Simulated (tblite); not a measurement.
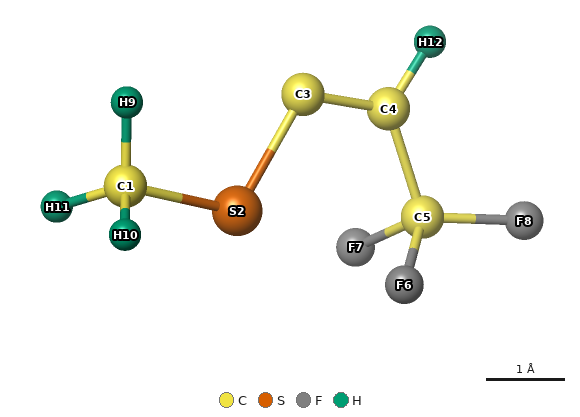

Starting structure of C4H4F3S (multiplicity 2). The picture is a ball-and-stick view, seen at a tilt.

These are results of GFN2-xTB geometry optimisation, gas phase in tblite, not measurements.

```xyz
12

C    -2.5287   -0.5019    0.1100
S    -0.7538   -0.5194    0.2170
C    -0.0121    1.0583   -0.2511
C     1.3154    1.1069   -0.1653
C     2.0530   -0.1082    0.3232
F     1.3774   -0.7917    1.3225
F     2.0414   -0.9569   -0.7979
F     3.3435    0.1976    0.7091
H    -2.8228    0.5566   -0.0676
H    -2.9972   -0.9035    1.0603
H    -2.8115   -1.1635   -0.7598
H     1.7967    2.0251   -0.4322
```

### What does the optimiser find from here?

After 88 geometry steps the energy has fallen by 31.4 kcal/mol. S2 moves most after the best rigid fit: 1.11 Å. Largest moves by element: S 1.11 Å, H 0.82 Å, F 0.49 Å, C 0.45 Å. Some distances before and after: S2–F6 2.416 → 3.651 Å, S2–C3 1.805 → 1.664 Å, C5–F7 1.406 → 1.343 Å, C1–S2 1.778 → 1.832 Å. Among the angles between lasting bonds that change: S2–C3–C4 115.1° → 138.9°, C1–S2–C3 112.7° → 99.2°, C4–C5–F7 103.0° → 112.8°. Among other motions, groups turn about C1–S2 by about 70°, S2–C3 by about 35°, C4–C5 by about 25°.

Final geometry:

```xyz
12

C    -2.5637   -0.3623    0.0209
S    -0.9876   -0.6954   -0.8523
C    -0.1147    0.6255   -0.3387
C     1.1102    0.9218    0.0188
C     2.1601   -0.1129    0.3443
F     1.8497   -0.8320    1.4416
F     2.3363   -1.0052   -0.6445
F     3.3555    0.4429    0.5810
H    -2.9518    0.5960   -0.3081
H    -2.3863   -0.3575    1.0913
H    -3.2456   -1.1624   -0.2474
H     1.4392    1.9407    0.1612
```

The end point in the same view:

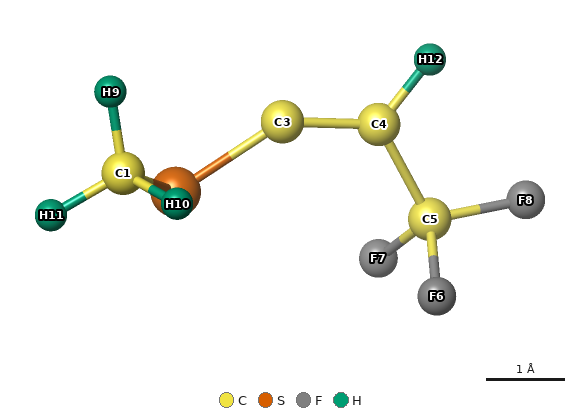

Run time: the GFN2-xTB geometry optimisation behind this (12 atoms in its input) needed 0.83 s (wall time) on one thread of Intel Xeon Platinum 8259CL, with a peak memory of 0.18 GiB. The host was shared, so the time is rough.
